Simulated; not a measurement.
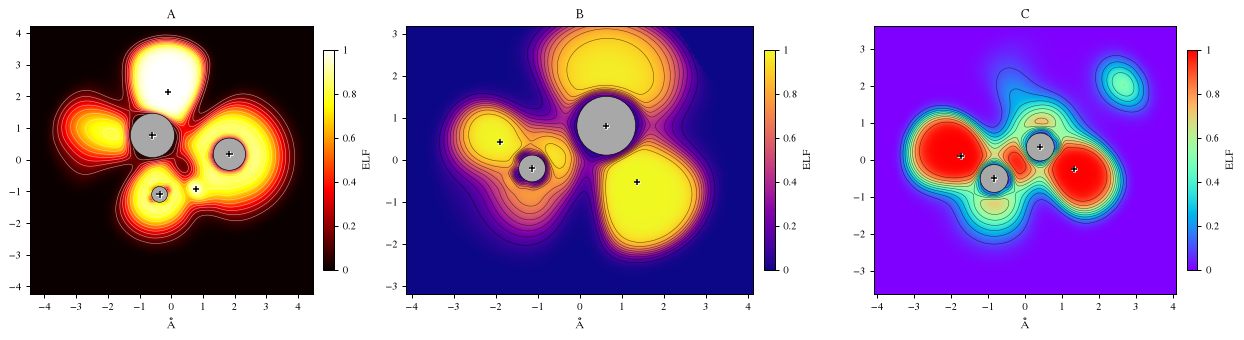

The ELF of 3 systems, each on a plane through atoms (crosses mark nuclei in the plane; grey discs cover the cores).

Theory: RKS PBE0-D4/def2-TZVPP.

System 1: ClFH5NSi, the plane of atoms Cl2, H6 and F7. A transition-state structure; geometry: PBE0-D4/def2-TZVP.

```xyz
9

Si   -0.4065   -0.3216    0.0087
Cl    1.3506   -1.9616    0.7017
H    -0.6518   -1.2914   -1.0862
H    -1.4075   -0.5381    1.0693
N    -0.3458    1.1132   -0.8823
H     1.3112   -0.5688    1.3066
F     0.7515    0.4441    1.2711
H    -0.0871    2.0128   -0.5162
H    -0.5146    1.1115   -1.8727
```

System 2: CH5Si···C2H5, the plane of atoms C2, C3 and H10. A transition-state structure; geometry: PBE0-D4/def2-TZVP.

```yaml
atoms:
  - { symbol: Si, position_ang: [-0.2460, 1.6067, 0.2913] }
  - { symbol: C, position_ang: [1.0447, -0.2591, 0.4283] }
  - { symbol: C, position_ang: [1.0082, -1.1713, -0.7740] }
  - { symbol: H, position_ang: [1.0088, 1.0643, -0.3470] }
  - { symbol: H, position_ang: [-0.0101, 1.7955, 1.7520] }
  - { symbol: C, position_ang: [-1.8265, 0.6117, 0.0180] }
  - { symbol: H, position_ang: [0.4614, -0.6412, 1.2648] }
  - { symbol: H, position_ang: [2.0540, -0.0391, 0.7780] }
  - { symbol: H, position_ang: [1.4966, -2.1258, -0.5555] }
  - { symbol: H, position_ang: [1.5182, -0.7318, -1.6361] }
  - { symbol: H, position_ang: [-0.0179, -1.3928, -1.0752] }
  - { symbol: H, position_ang: [-1.9186, -0.2485, 0.6876] }
  - { symbol: H, position_ang: [-2.6871, 1.2661, 0.1839] }
  - { symbol: H, position_ang: [-1.8857, 0.2655, -1.0162] }
```

System 3: H5NSi, the plane of atoms N3, Si1 and H4. The reactant side of a reaction path; geometry: PBE0-D4/def2-TZVP.

```xyz
7

Si    0.0917   -0.1767    1.3481
H    -0.1765   -1.1619   -1.0067
N     0.2034   -0.2792   -0.6825
H    -1.4108    0.0643    1.2055
H     0.4255    1.3109    1.2419
H     1.1728   -0.2324   -0.9769
H    -0.3060    0.4750   -1.1293
```

> Match each panel to its system.

Panel A is system 1, ClFH5NSi: the plane holds Si, Cl, H and F. F7···H6 (1.16 Å): the ELF climbs to about 0.90 towards the hydrogen, whose own shell it is. Panel B is system 3, H5NSi: the plane holds Si, N and H. Si–N (2.04 Å): the ELF peaks at about 0.95 in the valence shell of N, 0.6 Å from its nucleus, and is about 0.75 at the midpoint. Panel C is system 2, CH5Si···C2H5: the plane holds C and H. C–C (1.51 Å): the ELF peaks at about 0.95 between the atoms, as expected for localised, covalent bonding.

Timing: 3 timed runs behind this (PBE0-D4/def2-TZVPP; inputs of 7 to 14 atoms) took 1.1 to 2.5 s of wall time each, on 2 to 4 threads of Arm Neoverse V2. Launch command of the longest: `dft run in.yaml --threads 4 --pin off --events-out ev --progress --plain --max-ram 9574MiB`. The hosts were shared, so the times are rough. The program was a development build.
